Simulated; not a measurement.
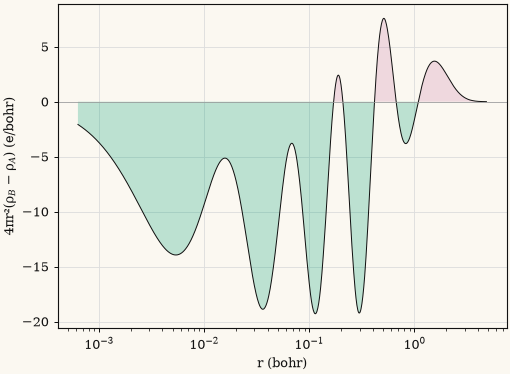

Two nuclei with the same 78 electrons, [Xe] 4f14 5d10, were computed: At⁷⁺; Hg²⁺. Level of theory: scalar-relativistic Kohn-Sham, LB94 model potential, spin-unpolarised, spherical densities, finite nucleus. Computed with the in-house radial solver.

The plot shows the radial density of run B less that of run A; on the logarithmic r axis, areas aren't charges.

Which run is A and which is B? Where does the charge move?

A is At⁷⁺; B is Hg²⁺. B holds 5.3 electrons more than A where the difference is positive (most at r = 0.51 bohr) and 5.3 electrons fewer where it is negative (most at r = 0.11 bohr), with no net change. The larger nuclear charge draws every shell in.

Timing: of two timed runs behind this, the shorter needed 0.61 s of wall time and the longer 0.65 s, on one thread (processor not recorded).
